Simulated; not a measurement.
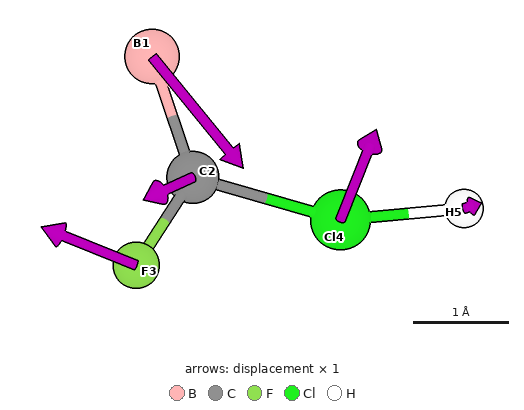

This is a relaxation of CHBClF. The starting structure is drawn; purple arrows show the displacements, at their true length. The two geometries are superimposed by the best rigid fit.

Style: ball-and-stick. Shown at a tilt.



Computed with an electronic-structure code, RKS PBE-D4/def2-SVP. Settings: force threshold 0.03 eV/Å; at most 250 steps.

> Describe the change and its energy.

After 25 accepted moves (29 points after the start) the energy has fallen by 72.4 kcal/mol. The largest force component goes from 3.9 to 0.018 eV/Å. The line search rejected the trial steps at points 6, 11, 17, 27 of the run, counted from 0. The atom that moves furthest after the best rigid fit is B1 (1.53 Å). By element the largest moves are B 1.53 Å, Cl 1.23 Å, F 1.13 Å, C 0.70 Å, H 0.22 Å. Some distances before and after: C2–Cl4 1.724 → 3.066 Å, B1–Cl4 2.635 → 1.747 Å, B1–C2 1.394 → 1.319 Å, Cl4–H5 1.330 → 1.399 Å. New bonds form, among them: B1–Cl4 (2.64 → 1.75 Å). Bonds break, among them: C2–Cl4 (1.72 → 3.07 Å). Among the angles between lasting bonds that change: B1–C2–F3 130.3° → 177.5°. The run took 23 s on 2 threads of Intel Xeon Platinum 8488C (shared host).
